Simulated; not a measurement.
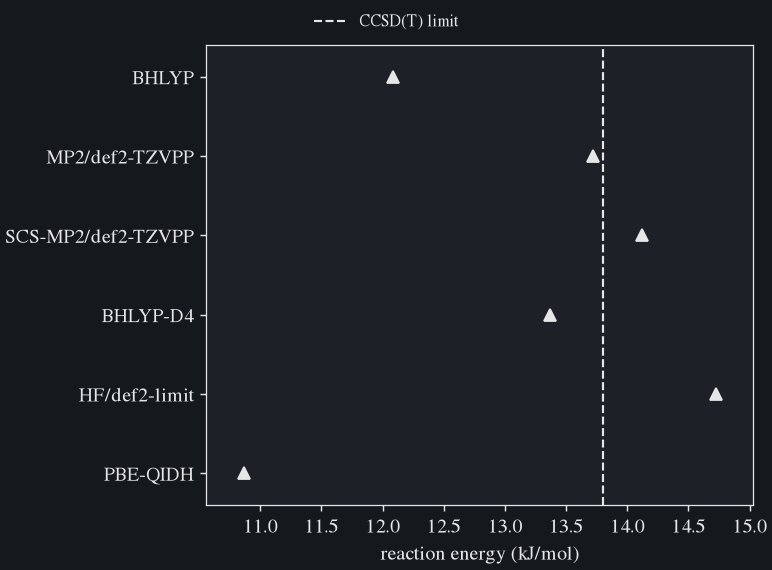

Electronic reaction energy of C₂H₇BO (CBOC) + NH₃ (N) → CH₆BN (CBN) + CH₄O (CO) (SMILES in brackets) at several levels (functionals in def2-TZVPP unless a basis is named), isolated molecules at PBE0-D4 triple-zeta geometries, minima by their frequencies, no zero-point or thermal terms. The line is frozen-core CCSD(T) at the basis limit (MP2 extrapolated from triple and quadruple zeta, plus CCSD(T) less MP2 in a smaller set). PBE-QIDH holds a correlation term that converges slowly with the basis, so part of the distance to the limit is basis error. No dispersion term is added to BHLYP and PBE-QIDH. The distance of MP2/def2-TZVPP and SCS-MP2/def2-TZVPP to the limit includes basis error.

Q: Which level comes closest to the line (CCSD(T) limit), and which misses most?

A: Closest MP2/def2-TZVPP (13.7 kJ/mol), against 13.8 kJ/mol; farthest PBE-QIDH (10.9 kJ/mol).

Q: Give the values.

A:
```
             level  kJ/mol  less CCSD(T) limit
             BHLYP    12.1                −1.7
    MP2/def2-TZVPP    13.7                −0.1
SCS-MP2/def2-TZVPP    14.1                 0.3
          BHLYP-D4    13.4                −0.4
     HF/def2-limit    14.7                 0.9
          PBE-QIDH    10.9                −2.9
     CCSD(T) limit    13.8                 0.0
```

Caveats: one conformer of each flexible molecule.
